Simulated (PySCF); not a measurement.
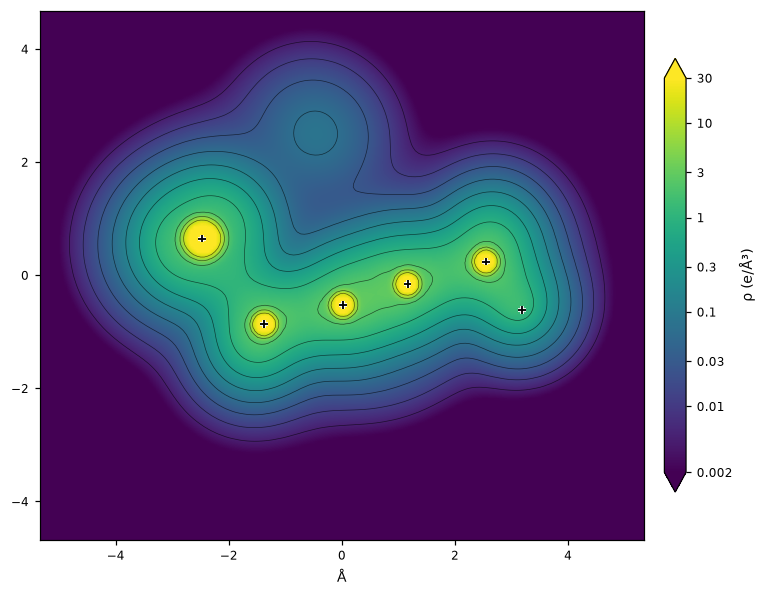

The total electron density on a plane through atoms (crosses mark nuclei in the plane).

All numbers below come from PySCF, PBE0/pcSseg-1, SCF density, gas phase, non-relativistic.

Candidates:
A. C3H13F3OSi5
B. C4H5F2NO2 (SMILES C=C(OC(F)F)C(N)=O)
C. C4H5BCl2S (SMILES CC#CCSB(Cl)Cl)

Which system is this?

Candidate C: C4H5BCl2S on the plane of atoms C3, C4 and S5, which holds C, S and H. C–C (1.20 Å): ρ at the midpoint is about 2.7 e/Å³. C–S (1.87 Å): ρ at the midpoint is about 1.1 e/Å³.

Time and hardware: 3 timed runs behind this (PBE0/pcSseg-1 NMR shielding; inputs of 13 to 25 atoms) took 24 s to 2.1 min of wall time each, on one thread of Arm Neoverse V2. The hosts were shared with other jobs, which can slow a run.
